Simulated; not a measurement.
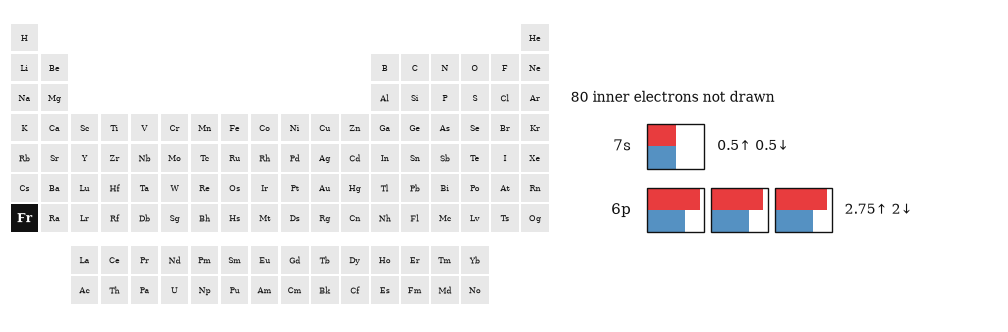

*Left, the place of francium in the periodic table; right, the outer shells as the input fills them: a box for each of the 2l + 1 orbitals, shaded by the share of the shell that is filled, up spin in the upper half and down spin in the lower, with the electron count at the right.*

**Run report: Fr (charge +1.25), atomic calculation**

System: Fr (charge +1.25), configuration [Hg] 7s0.5 7s0.5 6p2.75 6p2.
Method: scalar-relativistic Kohn-Sham, SCAN, spin-polarised, spherical densities, finite nucleus (a radial solver).

**The input**
```
Z 87
configuration [Hg] 7s0.5 7s0.5 6p2.75 6p2
relativity scalar-relativistic
functional scan,scan
spin polarised
nucleus finite rms 5.6951 fm
c 137.035999084
```

Energies in input and log are in hartree, lengths in bohr (the nuclear radius in fm).

**Output**
```
Etot 471565467307613.4
Ekin -202099978754856.03
Encl -4519720068.152376
Eh 673675022589533.5
Exc -5056806995.924812
err 20372232008.008022
it 7
```

**What the run reported**

- outcome: not converged
- total energy: 471565467307613.3750 hartree
- kinetic energy: −202099978754856.0312 hartree
- electron–nucleus energy: −4519720068.1524 hartree
- Hartree energy: 673675022589533.5000 hartree
- exchange–correlation energy: −5056806995.9248 hartree
- SCF iterations: 7
- hardware: 1 CPU thread, shared host

**What went wrong**

The run did not meet its convergence test in 7 iterations, so its last values are not results.

Timing: the run behind this lasted 0.32 s of wall time on one thread (processor not recorded).
